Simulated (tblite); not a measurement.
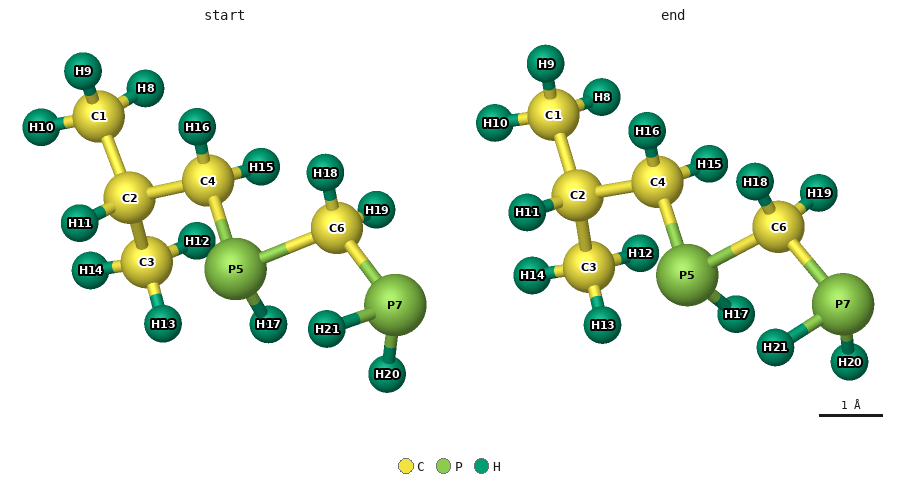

The structure of C₅H₁₄P₂ before (left) and after (right) a relaxation, at one scale.

A ball-and-stick model, seen from a free direction.

Theory: GFN2-xTB geometry optimisation, gas phase (tblite). 

Question: What changed between the two?

Answer: The energy falls by 0.087 eV in 114 geometry steps. The atom that moves furthest after the best rigid fit is H21 (0.42 Å). By element the largest moves are H 0.42 Å, C 0.18 Å, P 0.18 Å. Some distances before and after: P7–H21 1.423 → 1.394 Å, P7–H20 1.419 → 1.396 Å, C1–H10 1.109 → 1.088 Å, C4–H16 1.080 → 1.096 Å. Among the angles between lasting bonds that change: H20–P7–H21 94.7° → 91.5°, C6–P5–H17 97.6° → 94.4°, C2–C3–H13 112.5° → 110.2°.

The GFN2-xTB geometry optimisation behind this (21 atoms in its input) took 0.83 s on one thread of Intel Xeon Platinum 8488C, with a peak memory of 0.18 GiB. The host was shared with other jobs, which can slow a run.
